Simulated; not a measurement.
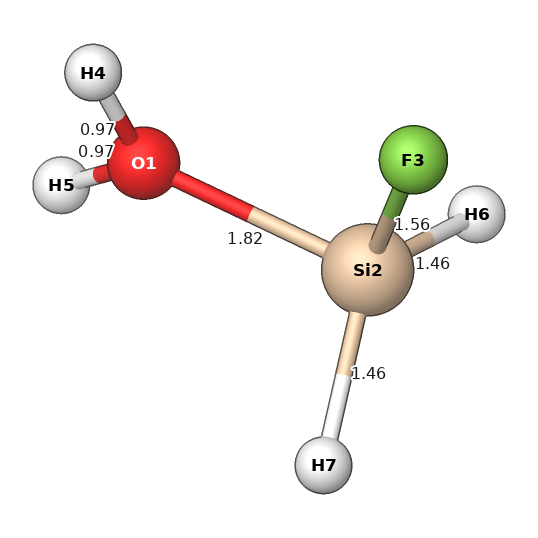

Bond lengths are marked in Å; every bond is drawn as one stick. Charge +1, singlet. The computed structure is the end point of a PBE0-D4/def2-TZVP optimisation. No frequency run is at hand to confirm it as a minimum.

> Assign a bond order to each marked bond.

O1–Si2 single; O1–H4 single; O1–H5 single; Si2–F3 single; Si2–H6 single; Si2–H7 single. This is one Lewis structure.

> Write the SMILES.

[OH2+][SiH2]F

Timing: the PBE0-D4/def2-TZVP relaxation behind this (7 atoms in its input) took 13 s (wall time) on 2 threads of Arm Neoverse V1. The host was shared, and the program was a development build.
